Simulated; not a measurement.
# Honeycomb MgO monolayer in a perpendicular field

What dipole does a perpendicular field induce in the honeycomb MgO monolayer, and does the gap follow? A positive field points along +c.

Calculated with an electronic-structure code; plane-wave DFT, PBE-D3(BJ), built-in PAW.

**1. The starting structure**

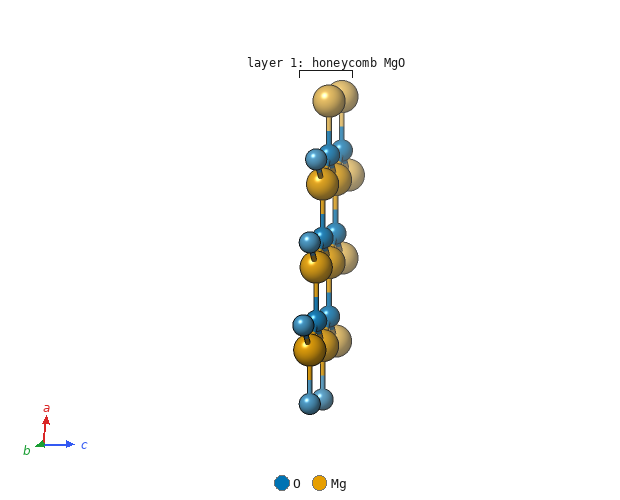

Start, viewed from the side, with the c axis across the page; oxygen blue, magnesium orange. 3×2×1 cells are drawn. Some periodic images of atoms are drawn too.

The cell holds 2 atoms: 1 O and 1 Mg. Its edges and angles: a = 3.300 Å, b = 3.300 Å, c = 31.000 Å, α = 90.0°, β = 90.0°, γ = 120.0°. Vacuum lies along c.

**2. Relaxing the slab**

The starting cell is a guess, so the in-plane lattice and the atoms are relaxed first, with the slab cut off from its images along the normal.

The input, input.yaml:

```yaml
crystal:
  lattice:
    - [3.3, 0.0, 0.0]
    - [-1.65, 2.8578838325, 0.0]
    - [0.0, 0.0, 31.0]
  atoms:
    - { symbol: O, position: [0.6666666667, 0.3333333333, 0.5] }
    - { symbol: Mg, position: [0.3333333333, 0.6666666667, 0.5] }
  periodic: [true, true, false]
kpoints:
  mp_grid: { grid: [12, 12, 1] }
hamiltonian:
  xc: pbe
  dispersion: d3bj
scf:
  occupations: { method: fermi_dirac, width: 0.05 }
  convergence: { dr2_threshold: 1.0e-09 }
relax:
  f_tol: 0.004
  max_steps: 90
  cell: {}
output:
  write_potential: true
  write_density: true
  volumetric_format: npy
```

Started as:

```console
$ dft run input.yaml --threads 2 --pin off --max-ram 3072MiB --backend cpu --events-out ev --progress --plain --runs-dir out
```

Numbers of over 12 decimals in the logs are rounded to 6 here.

The program printed:

```text
Warning: relax.cell: scf.convergence.dr2_threshold = 1e-9 eV is looser than the 2e-10 eV advised for a relaxation that steers and ends on the stress (1e-10 eV for each atom of the cell: 2). What an SCF threshold leaves in a stress goes as its square root, and in the free energy as the threshold itself, and one threshold admits the most on a small cell: [figures from the program's tests cut] Set scf.convergence.dr2_threshold to 2e-10 eV or tighter. The threshold is an SCF's pass mark: one that does not reach it within its budget of iterations ends unconverged, or closes short of it on a stop that the run arms, and scf.convergence.dr2_threshold's page says what that costs each kind of run
Engine: dft, x86_64-unknown-linux-gnu
Pseudopotentials: kind: paw
Pseudopotential: O, paw, valence charge 6, recommended cutoff 420 eV (normal), O.paw
Pseudopotential: Mg, paw, valence charge 10, recommended cutoff 420 eV (normal), Mg.paw
Functional definition: PBE
  parameter kappa = 0.804
  parameter beta = 0.066725
  exchange = pbe_x(kappa = kappa, mu = beta*pi^2/3)
  correlation = pbe_c(beta = beta)
Crystal: 2 atoms, lattice volume = 292.362 Å³
Basis set: ecut = 420 eV, 5827 PW (Γ), exchange–correlation on 48×48×432 points (8 copies of the dense FFT grid, shifted against one another)
Bands: 12, of which v1, the nominal top of the filled ones, is band 8 counted from 1 (7 counted from 0)
Symmetry: 12 space group operations
Space group: P-6m2 (ITA 187), of the structure as read, at distance tolerance 6.6e-5 Å
k-points: 19 of 144 (time reversal used)
Non-local potential: O, projectors of the file, l = 0: 2, l = 1: 2, l = 2: 1
Non-local potential: Mg, projectors of the file, l = 0: 3, l = 1: 2, l = 2: 1
PAW form: soft (Blöchl's): semilocal exchange-correlation on the pseudo side does not see the compensation charge
PAW one-centre angular grid: O, 110 points (default); XC on 64 Gauss nodes
PAW one-centre angular grid: Mg, 110 points (default); XC on 64 Gauss nodes
Initial density: superposition of atomic densities (neutral atoms: chi_scale 0, normalization atom), corrected by the library's trained network
Initial wavefunctions: pseudopotential atomic-orbital guess
Functional: x = pbe(κ = 0.804, μ = 0.219515), c = pbe(β = 0.066725)
SCF iter   1: F=—  HF=-2493.386680 eV  |F-HF|=—  |Δ(HF+E_count)|=         —  Δρ=7.14e-4  dr2=2.78e-3  ethr=1.77e-3  ⟨swp⟩=6.3  Hψ=1519  notcnv=0
preconditioner: auto → none  [insulator: Δε(μ)=3.391 eV  Ē_g=11.512 eV  σ=0.050 eV  W_gap=1.00  n_scr=16 (ndim 8)  ℏωp=6.1 eV  f_vac=0.858  D(μ)=0.00/eV (n_scr^D=0)  ε∞_Penn≈1.3]
SCF iter   2: F=—  HF=-2493.386294 eV  |F-HF|=—  |Δ(HF+E_count)|=   3.86e-4  Δρ=4.55e-4  dr2=6.53e-4  ethr=1.74e-5  ⟨swp⟩=3.2  Hψ=588  notcnv=0
SCF iter   3: F=—  HF=-2493.387188 eV  |F-HF|=—  |Δ(HF+E_count)|=   8.94e-4  Δρ=4.03e-4  dr2=4.57e-4  ethr=4.08e-6  ⟨swp⟩=2.2  Hψ=377  notcnv=0
SCF iter   4: F=—  HF=-2493.387417 eV  |F-HF|=—  |Δ(HF+E_count)|=   2.29e-4  Δρ=3.59e-5  dr2=5.57e-6  ethr=2.85e-6  ⟨swp⟩=2.8  Hψ=375  notcnv=0
SCF iter   5: F=—  HF=-2493.387487 eV  |F-HF|=—  |Δ(HF+E_count)|=   6.98e-5  Δρ=1.64e-5  dr2=5.57e-7  ethr=3.48e-8  ⟨swp⟩=3.4  Hψ=487  notcnv=0
SCF iter   6: F=—  HF=-2493.387487 eV  |F-HF|=—  |Δ(HF+E_count)|=   3.46e-7  Δρ=5.27e-6  dr2=5.78e-8  ethr=3.48e-9  ⟨swp⟩=2.2  Hψ=346  notcnv=0
SCF iter   7: F=-2493.387487 eV  HF=-2493.387487 eV  |F-HF|=2.28e-9  |Δ(HF+E_count)|=   3.45e-8  Δρ=5.84e-7  dr2=8.33e-10  ethr=6.25e-12  ⟨swp⟩=9.1  Hψ=1592  notcnv=0
SCF 1 converged in 7 iterations: F = -2493.387487 eV  dr2 = 8.33e-10
  greatest PAW one-centre occupation: 1.000 electrons in one spin orbital (limit 2), on the Mg atom at site 1 (counted from 0), in its partial waves of l = 1
relax step   1: F+E_penalty+E_count = -2493.38748685 eV  Δ(F+E_penalty+E_count) = +0.000e0 eV  max|allowed force component| = 6.245e-17 eV/Å  Δτ_max = 0.0000 Å  P = -0.222 N/m  Ω = 292.362 Å³  fix = [c, alpha, beta]  reactions: c -0.000 N/m  (7 SCF iters, accepted)
Crystal: 2 atoms, lattice volume = 291.990 Å³
Initial density: handed on by an earlier stage of this run
Initial wavefunctions: those handed on with the density
iter 1 solved again at ethr=2.62e-7 eV; its pass at ethr=3.10e-3 eV (dr2=4.19e-5 eV) is discarded
SCF iter   1: F=—  HF=-2493.387687 eV  |F-HF|=—  |Δ(HF+E_count)|=         —  Δρ=1.02e-4  dr2=3.63e-5  ethr=2.62e-7  ⟨swp⟩=2.4  Hψ=1526  notcnv=0
preconditioner: auto → none  [insulator: Δε(μ)=3.391 eV  Ē_g=11.696 eV  σ=0.050 eV  W_gap=1.00  n_scr=16 (ndim 8)  ℏωp=6.1 eV  f_vac=0.860  D(μ)=0.00/eV (n_scr^D=0)  ε∞_Penn≈1.3]
SCF iter   2: F=—  HF=-2493.387724 eV  |F-HF|=—  |Δ(HF+E_count)|=   3.62e-5  Δρ=9.65e-5  dr2=1.99e-5  ethr=2.27e-7  ⟨swp⟩=2.0  Hψ=304  notcnv=0
SCF iter   3: F=—  HF=-2493.387718 eV  |F-HF|=—  |Δ(HF+E_count)|=   6.08e-6  Δρ=1.27e-5  dr2=4.54e-7  ethr=1.25e-7  ⟨swp⟩=2.1  Hψ=314  notcnv=0
SCF iter   4: F=—  HF=-2493.387715 eV  |F-HF|=—  |Δ(HF+E_count)|=   2.74e-6  Δρ=4.53e-6  dr2=4.01e-8  ethr=2.84e-9  ⟨swp⟩=2.5  Hψ=328  notcnv=0
SCF iter   5: F=-2493.387715 eV  HF=-2493.387715 eV  |F-HF|=2.77e-11  |Δ(HF+E_count)|=   7.99e-9  Δρ=4.93e-7  dr2=3.81e-10  ethr=6.25e-12  ⟨swp⟩=7.7  Hψ=1487  notcnv=0
SCF 2 converged in 5 iterations: F = -2493.387715 eV  dr2 = 3.81e-10
relax step   2: F+E_penalty+E_count = -2493.38771479 eV  Δ(F+E_penalty+E_count) = -2.279e-4 eV  max|allowed force component| = 1.041e-16 eV/Å  Δτ_max = 0.0000 Å  P = -0.140 N/m  Ω = 291.990 Å³  energy of the carried Pulay correction = +9.291e-5 eV  fix = [c, alpha, beta]  reactions: c -0.000 N/m  (5 SCF iters, accepted)
Crystal: 2 atoms, lattice volume = 291.361 Å³
Basis set: ecut = 420 eV, 5803 PW (Γ), exchange–correlation on 48×48×432 points (8 copies of the dense FFT grid, shifted against one another)
iter 1 solved again at ethr=7.59e-7 eV; its pass at ethr=3.10e-3 eV (dr2=1.21e-4 eV) is discarded
SCF iter   1: F=—  HF=-2493.387951 eV  |F-HF|=—  |Δ(HF+E_count)|=         —  Δρ=1.74e-4  dr2=1.05e-4  ethr=7.59e-7  ⟨swp⟩=2.6  Hψ=1562  notcnv=0
preconditioner: auto → none  [insulator: Δε(μ)=3.404 eV  Ē_g=11.712 eV  σ=0.050 eV  W_gap=1.00  n_scr=16 (ndim 8)  ℏωp=6.2 eV  f_vac=0.860  D(μ)=0.00/eV (n_scr^D=0)  ε∞_Penn≈1.3]
SCF iter   2: F=—  HF=-2493.387940 eV  |F-HF|=—  |Δ(HF+E_count)|=   1.09e-5  Δρ=1.64e-4  dr2=5.76e-5  ethr=6.58e-7  ⟨swp⟩=2.0  Hψ=304  notcnv=0
SCF iter   3: F=—  HF=-2493.387966 eV  |F-HF|=—  |Δ(HF+E_count)|=   2.55e-5  Δρ=2.16e-5  dr2=1.33e-6  ethr=3.60e-7  ⟨swp⟩=2.0  Hψ=311  notcnv=0
SCF iter   4: F=—  HF=-2493.387961 eV  |F-HF|=—  |Δ(HF+E_count)|=   4.98e-6  Δρ=9.03e-6  dr2=1.64e-7  ethr=8.31e-9  ⟨swp⟩=2.8  Hψ=331  notcnv=0
SCF iter   5: F=—  HF=-2493.387961 eV  |F-HF|=—  |Δ(HF+E_count)|=   3.60e-8  Δρ=9.67e-7  dr2=1.45e-9  ethr=1.02e-9  ⟨swp⟩=2.1  Hψ=312  notcnv=0
SCF iter   6: F=-2493.387961 eV  HF=-2493.387961 eV  |F-HF|=2.31e-10  |Δ(HF+E_count)|=  5.98e-10  Δρ=3.73e-7  dr2=2.78e-10  ethr=6.25e-12  ⟨swp⟩=8.9  Hψ=1244  notcnv=0
SCF 3 converged in 6 iterations: F = -2493.387961 eV  dr2 = 2.78e-10
relax step   3: F+E_penalty+E_count = -2493.38796071 eV  Δ(F+E_penalty+E_count) = -2.459e-4 eV  max|allowed force component| = 8.095e-17 eV/Å  Δτ_max = 0.0000 Å  P = +0.001 N/m  Ω = 291.361 Å³  energy of the carried Pulay correction = +2.507e-4 eV  fix = [c, alpha, beta]  reactions: c +0.000 N/m  (6 SCF iters, accepted)
Initial wavefunctions: pseudopotential atomic-orbital guess (no wavefunctions were taken with the density)
iter 1 solved again at ethr=6.12e-8 eV; its pass at ethr=3.10e-3 eV (dr2=9.79e-6 eV) is discarded
SCF iter   1: F=—  HF=-2493.387689 eV  |F-HF|=—  |Δ(HF+E_count)|=         —  Δρ=7.82e-6  dr2=2.32e-8  ethr=6.12e-8  ⟨swp⟩=5.9  Hψ=2540  notcnv=0
preconditioner: auto → none  [insulator: Δε(μ)=3.394 eV  Ē_g=11.695 eV  σ=0.050 eV  W_gap=1.00  n_scr=16 (ndim 8)  ℏωp=6.2 eV  f_vac=0.860  D(μ)=0.00/eV (n_scr^D=0)  ε∞_Penn≈1.3]
SCF iter   2: F=—  HF=-2493.387725 eV  |F-HF|=—  |Δ(HF+E_count)|=   3.58e-5  Δρ=3.44e-6  dr2=8.81e-9  ethr=1.45e-10  ⟨swp⟩=3.4  Hψ=474  notcnv=0
SCF iter   3: F=—  HF=-2493.387725 eV  |F-HF|=—  |Δ(HF+E_count)|=   1.10e-8  Δρ=1.82e-6  dr2=2.60e-9  ethr=5.51e-11  ⟨swp⟩=2.2  Hψ=317  notcnv=0
SCF iter   4: F=-2493.387725 eV  HF=-2493.387725 eV  |F-HF|=2.71e-10  |Δ(HF+E_count)|=   2.81e-9  Δρ=4.93e-7  dr2=4.04e-10  ethr=6.25e-12  ⟨swp⟩=12.6  Hψ=1554  notcnv=0
SCF 4 converged in 4 iterations: F = -2493.387725 eV  dr2 = 4.04e-10
relax step   4: F+E_penalty+E_count = -2493.38772495 eV  Δ(F+E_penalty+E_count) = +2.358e-4 eV  max|allowed force component| = 8.327e-17 eV/Å  Δτ_max = 0.0000 Å  P = -0.004 N/m  Ω = 291.361 Å³  fix = [c, alpha, beta]  reactions: c -0.000 N/m  stress off target by 4.47e-3 N/m on what of the cell is left free  SCF on the basis re-selected at this cell (its energy is not comparable with the rows above)  (4 SCF iters)
basis re-selected at this cell: Δ(F+E_penalty+E_count) = +2.358e-4 eV, ΔP = -0.005 N/m vs the last step (what re-selecting the basis moved, of the pressure what is left beyond the Pulay correction that the steps carried, after the strain that the cell walked since its last selection, with what the two solves' SCF thresholds leave and, on support functions, any second-order correction that the steps lacked; it is no m [...]
WARN: The output density's exchange-correlation potential varies sharply where the density is thin. Do not read a vacuum level from v_tot or v_xc, or from such a field of the output density. On a cell that repeats whose density bears no net charge and no dipole along the vacuum's axis use v_es (v_loc + v_h of the components); under efield.dipole_correction with no amplitude use v_es + v_field, which holds any externa [...]
SCF converged after 4 iterations
Free energy (F): -2493.387725 eV
Harris-Foulkes:  -2493.387725 eV  (|F-HF|=2.71e-10)
Internal energy: -2493.387725 eV  (E = F + TS)
E sigma→0 (E₀):  -2493.387725 eV
Fermi energy:    -3.780316 eV
--- Per-component energies (eV) ---
  E_band       = -500.792358
  E_kinetic    = 252.445371
  E_local      = -19754.156496  (includes V_loc(G=0)·N_el)
  E_nonlocal   = 143.182405
  E_hartree    = 9526.210165
  E_xc         = -103.660912
  E_vxc        = -132.611374  (∫ρ·V_xc dr)
  E_paw        = -449.795353  (= ΣΔE_a)
  E_vpaw       = -62.074744  (= ΣTr[D̂ρ^β])
  E_aug_tail   = 0.002468  (compensation charges beyond the density's cutoff)
  E_ewald      = 7892.545017
  E_disp       = -0.160389  (pairwise vdW)
  E_smearing   = -0.000000  (= −TS)
  E_closure    = -0.000000  (closes the sum)
  Σ components = -2493.387725   (vs F -2493.387725, Δ=0.00e0)
--- Forces (eV/Å), atoms counted from 1 ---
  atom   1  O      0.00000000    -0.00000000     0.00000000
  atom   2  Mg     0.00000000     0.00000000    -0.00000000
  max |Σ_I F_I| component: 1.30e-16 eV/Å
--- 2D stress c σ (N/m, compression-positive) ---
       -0.004473       0.000000       0.000000
        0.000000      -0.004473       0.000000
        0.000000       0.000000       0.000000
  P = ½ c Tr σ = -0.0045 N/m
--- Band table (eV; the first three rows and the last of 19) ---
  k-point 0: bands = [... 4 lower, -20.8827, -6.4926, -5.8616, -5.8616, -2.1484, -0.5247 (-0.5249°), 0.0945, 0.2705]
  k-point 1: bands = [... 4 lower, -20.8543, -6.4422, -6.0522, -5.8772, -1.9358, -0.4221 (-0.4222°), 0.2285, 0.3938]
  k-point 2: bands = [... 4 lower, -20.7758, -6.5019, -6.3007, -5.9195, -1.3900 (-1.3900°), -0.1210 (-0.1211°), 0.6257, 0.7639]
  k-point 18: bands = [... 4 lower, -20.3861, -7.2032, -7.1247, -5.5421, 3.1404, 3.4898, 3.6407, 3.9266]
  ° read free of the cell's end (the report's vacuum.weakly_bound_levels)
--- Relaxed structure (3 steps of the walk, 3 accepted, 1 SCFs on fresh bases) ---
  F+E_penalty+E_count = -2493.38772495 eV   max|allowed force component| = 8.327e-17 eV/Å   (the final SCF, on the basis selected at the relaxed cell)
  cell:  # Å, volume = 291.3605 Å³
    - [3.294346, 0, 0.0]
    - [-1.647173, 2.852987, 0.0]
    - [0.0, 0.0, 31.0]
  atoms:
    - { symbol: O, position: [0.666667, 0.333333, 0.500000] }
    - { symbol: Mg, position: [0.333333, 0.666667, 0.500000] }
```

Run time: 4.4 s. Hardware: 2 threads of AMD EPYC 9R45, shared host; peak memory 0.53 GiB; 8.3 s of CPU time.

The steps of the relaxation:

```csv
step,energy less that of the first step (eV),largest force component (eV/Å),volume (Å³)
1,0.0000,0.0000,292.36
2,-0.0002,0.0000,291.99
3,-0.0005,0.0000,291.36
4*,-0.0002,0.0000,291.36
```

Relaxation steps marked * repeat the geometry before them on a plane-wave basis chosen anew for their cell, so energy and pressure can jump there.

Forces are held to the 12 operations that the run works with; a distortion that breaks them can't arise in this run.

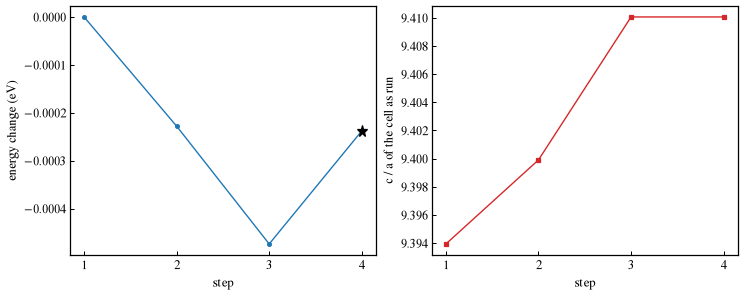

Energy and cell shape along the relaxation. Stars mark steps on a basis chosen anew.

```csv
cell as run,before,after,change
a (Å),3.300,3.294,-0.2 %
b (Å),3.300,3.294,-0.2 %
```

The relaxed structure:

```xyz
2
Lattice="3.2943 0.0000 0.0000 -1.6472 2.8530 0.0000 0.0000 0.0000 31.0000" Properties=species:S:1:pos:R:3
O     1.6472    0.9510   15.5000
Mg    0.0000    1.9020   15.5000
```

This step gave:

```
gap on the k-mesh : 3.394 eV
```

The lattice constant a goes from 3.300 to 3.294 Å.

(Part 1 of 2 ends here.)

[Logs are printed without paths, hosts, clocks, repeated set-up lines and the standing remarks that a program may print on its own settings, such as how far it seeks lower states.]

[Hosts, paths, dates, database ids (printed as entryN), source tags and the programs' standing remarks are cut or masked in the printed files.]

[Maps of the electrostatic potential energy from the program leave out the sawtooth potential of an applied field or a dipole correction, so their vacuum need not be flat; planar profiles and work functions include it.]
